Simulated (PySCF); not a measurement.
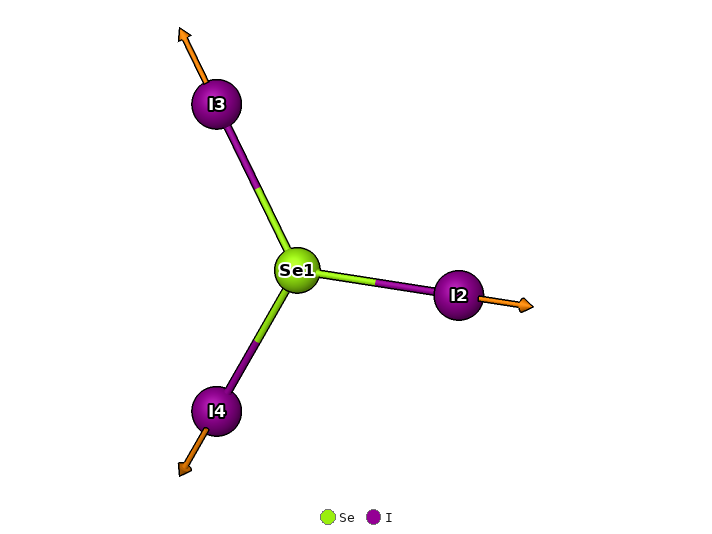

The arrows show one normal mode. Charge −1, singlet. Harmonic vibrations computed with RKS-based PBE, Se def2-SVPD, I def2-SVPD with ECP28; scalar-relativistic core potentials; density fitting (PySCF 2.14.0) at a stationary point of the same level.

> Describe the motion.

Mostly in-phase stretching of 3 I–Se bonds.

> Estimate its harmonic wavenumber.

118 cm⁻¹, symmetry a1' in D3h, infrared intensity 0.0 km/mol; it is mode 4 of 6 counted from the lowest.

The run warned: a mode under 25 cm-1 is near the numerical noise.

Its softest mode lies under 30 cm⁻¹, so another, bent or twisted shape can't be ruled out.

Run time: the PySCF run behind this (4 atoms in its input) needed 1.9 min on 4 threads of Arm Neoverse N1. The host was shared with other jobs.
